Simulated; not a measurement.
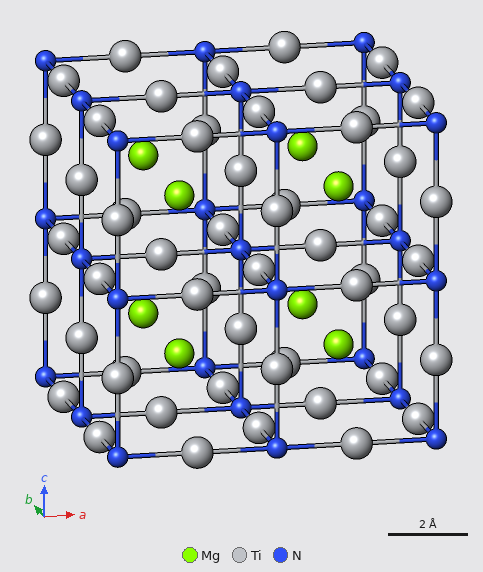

Crystalline MgTi$_{3}$N (a generated structure, set up in Pm-3m) (coarse preliminary run), before the relaxation. Style: ball-and-stick. Shown: the cell of the calculation, repeated 2 × 2 × 2 with one cell outlined, slightly off an axis.

Theory: DFT PBE, scalar-relativistic, plane waves, PAW.

Input
```yaml
crystal:
  lattice:
    - [4.1760022, 0.0, 0.0]
    - [0.0, 4.1760022, 0.0]
    - [0.0, 0.0, 4.1760022]
  atoms:
    - { symbol: Mg, position: [0.5, 0.5, 0.5] }
    - { symbol: Ti, position: [0.5, 0.0, 0.0], spin: 1.0 }
    - { symbol: Ti, position: [0.0, 0.5, 0.0], spin: 1.0 }
    - { symbol: Ti, position: [0.0, 0.0, 0.5], spin: 1.0 }
    - { symbol: "N", position: [0.0, 0.0, 0.0] }
basis:
  ecutwfc: 420
kpoints:
  mp_grid: { grid: [4, 4, 4] }
hamiltonian:
  xc: pbe
scf:
  occupations: { method: gaussian, width: 0.1 }
  lower_state_search: "off"
output:
  forces: true
  stress: true
  eigenvalues: true
  populations: true
magnetization:
  spin_polarized: true
relax:
  adjacent_minimum: "off"
  f_tol: 0.04
  max_steps: 70
  cell: { stress_tol: 0.4 }
```

Launched with:
```bash
dft run input.yaml --threads 1 --pin off --max-ram 2560MiB --backend cpu --events-out ev --progress --plain --runs-dir out
```

Q: Where does the relaxation end?

A: The atoms keep their places relative to the cell (all moves are under 0.005 Å). Cell: a = b = c 4.176 → 4.195 Å (+0.5 %). Volume +1.4 %. Some distances before and after: Ti2–Ti3 2.953 → 2.967 Å, Mg1–Ti2 2.953 → 2.967 Å, Ti2–N5 2.088 → 2.098 Å. The space group stays Pm-3m (No. 221). The energy falls by 1.0 meV per atom in 1 accepted move (2 points after the start). All forces vanish by symmetry, so only the cell relaxes. Pressure: 1.85 GPa at the start and −0.14 GPa at the end. The SCF was repeated once at an unchanged geometry on a basis and grid sized afresh for the cell, which shifted the energy by 0.2 meV per atom at most. The program noted that the starting moments weren't kept. The run took 13 s on 1 thread of Intel(R) Xeon(R) Processor @ 2.70GHz, on a shared host, peak memory 0.39 GiB.

Final geometry:

```
CELL_PARAMETERS angstrom
4.19541 0.00000 0.00000
0.00000 4.19541 0.00000
0.00000 0.00000 4.19541
ATOMIC_POSITIONS crystal
Mg 0.50000 0.50000 0.50000
Ti 0.50000 0.00000 0.00000
Ti 0.00000 0.50000 0.00000
Ti 0.00000 0.00000 0.50000
N 0.00000 0.00000 0.00000
```

Limits of the set-up: the k-point mesh is coarse for a cell with partly filled bands.
